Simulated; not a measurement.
# Is the response still linear at 0.3 V/Å? 2H-MoTe2 bilayer, 3R (AB)

The dipole of a slab grows in proportion to a weak field along its normal. Does the weak-field slope carry to a strong field?

**Method.** Plane waves with PAW datasets (the program's set soft_2), r2SCAN-D4; atoms held at their relaxed places, 18 Å of vacuum, dipole correction, cell area 10.90 Å², 18×18 k-points, smearing 0.02585 eV. Without field the slab has a gap of 1.10 eV.

```
  run  field (V/Å)  dipole (e·Å)
run 1        −0.05      −0.03460
run 2         0.00       0.00304
run 3         0.05       0.04069
run 4         0.10       0.07833
run 5         0.30             ?
```

Q: Estimate the withheld value from the rows shown.

A least-squares line through the 4 rows shown has slope 0.752880 and intercept 0.003043; no row lies more than 0.00001 e·Å off it. A perfect conductor with that slope would be 180.95 × 0.75288 / 10.90 = 12.50 Å thick. At 0.30 it gives 0.752880 × 0.30 + 0.003043 = 0.22891 e·Å, beyond the rows fitted. Rounding and scatter of the rows alone allow about ±0.00002 e·Å there.

The run itself gives 0.22904 e·Å: a miss of +0.00013 e·Å. That is under 1 % of the induced dipole, so the response is still linear.

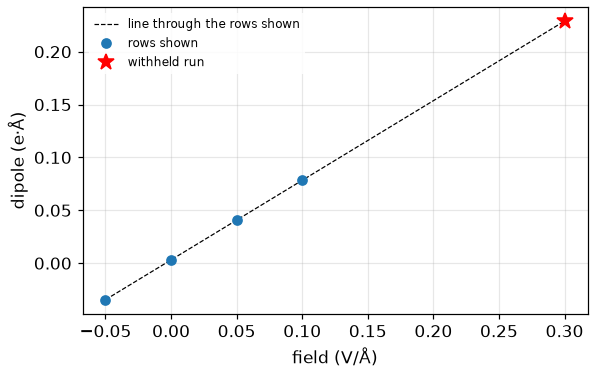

The fit and the withheld run.

Caveats: Ions are held, so this is the electronic response. Of the series that stay linear within 1 %, this collection keeps about one in seven, and it keeps all that bend. Spin-orbit coupling is left out, which changes the bands of elements this heavy.

Measured cost of this study's runs, whether or not they are used above (Te2Mo, 6 atoms), all on 4 threads of Arm Neoverse V1, shared host:

| run | level | k-mesh | cutoff | runs | wall time |
| --- | --- | --- | --- | --- | --- |
| cell relaxation | r2SCAN-D4 | 12×12×1 | 500 eV | 1 | 5.8 min |
| SCF, bands and DOS | r2SCAN-D4 | 18×18×1 | 500 eV | 2 | 80 to 97 s each |
| SCF and bands | r2SCAN-D4 | 18×18×1 | 500 eV | 4 | 72 to 76 s each |
| SCF | LDA | 6×6×1 | 420 eV | 2 | 5.4 to 5.5 s each |
| SCF | PBE | 6×6×1 | 420 eV | 2 | 5.4 s each |
| SCF | r2SCAN | 6×6×1 | 500 eV | 2 | 12 to 13 s each |
| SCF | HSE06 | 6×6×1 | 420 eV | 2 | 66 to 67 s each |

[Logs are printed without paths, hosts, clocks, repeated set-up lines and the standing remarks that a program may print on its own settings, such as how far it seeks lower states.]
